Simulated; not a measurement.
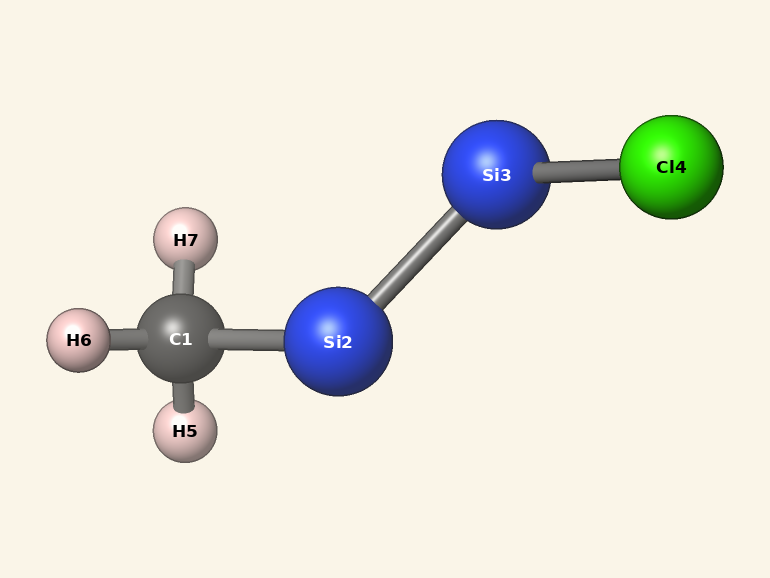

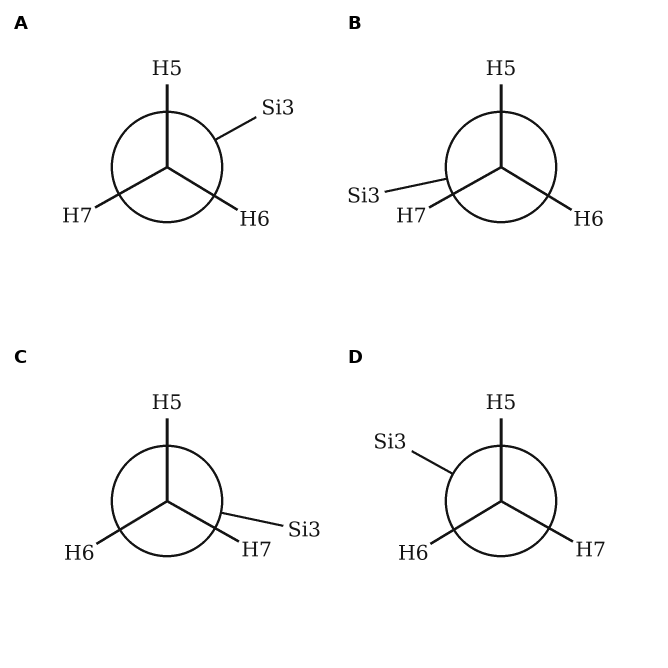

Atoms fade into the background with distance from the viewer. Bonds that would overlap in a projection are set slightly apart. The computed structure is the end point of a PBE0-D4/def2-TZVP optimisation. No frequency run is at hand to confirm it as a minimum.

> Which Newman projection shows the view along C1–Si2, with C1 in front?

C. The torsion angle H5–C1–Si2–Si3 is 119°, anticlinal.

The PBE0-D4/def2-TZVP run behind this (7 atoms in its input) took 29 s on 2 threads of AMD EPYC 7B13. The host was shared, and the program was a development build.
